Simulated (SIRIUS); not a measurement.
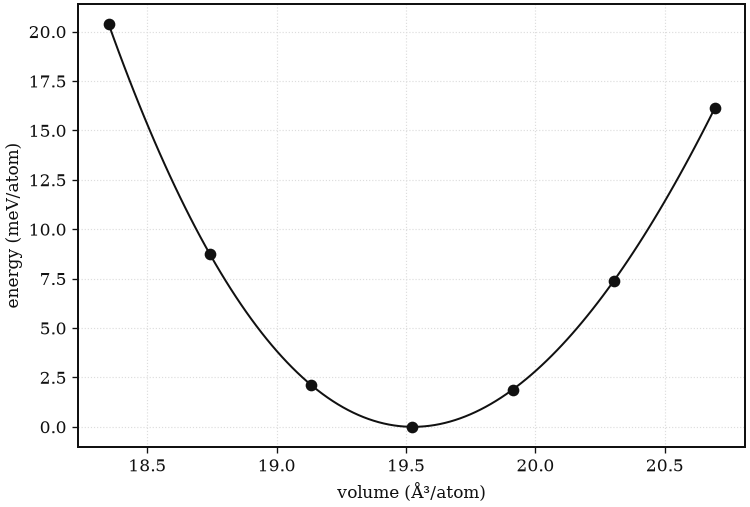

The picture above shows the energy against volume for Si, space group P6/mmm (No. 191).

Starting cell:
```
Si
1.0
     4.12095    0.00000    0.00000
    -2.06047    3.56885    0.00000
     0.00000    0.00000    2.65479
Si
2
Cartesian
  0.0000 2.3792 1.3274
  2.0605 1.1896 1.3274
```

Method: all-electron LAPW DFT, no spin polarisation; energies at scaled volumes of the given cell, shape and fractions fixed, counted from the fit's minimum, third-order Birch-Murnaghan fit (SIRIUS 7.12.0). Level: PBE.

k mesh 8×8×10; occupations Fermi–Dirac; smearing width 0.05 eV; potentials all electron FP LAPW; program settings basis apw+lo standard, gk cutoff 3.61 1/bohr, pw cutoff 20 1/bohr.

What equilibrium volume and bulk modulus follow from the curve?

A third-order Birch–Murnaghan fit gives V0 = 19.53 Å³/atom, B0 = 82.4 GPa and B′ = 4.4.

Limits of the calculation: shape and atomic fractions are frozen while scaling, which makes layered, chain and framework solids too stiff.

Time and hardware: the PBE equation of state behind this (2 atoms in its input) took 12 min on one thread of Arm Neoverse V1. The host was shared with other jobs.
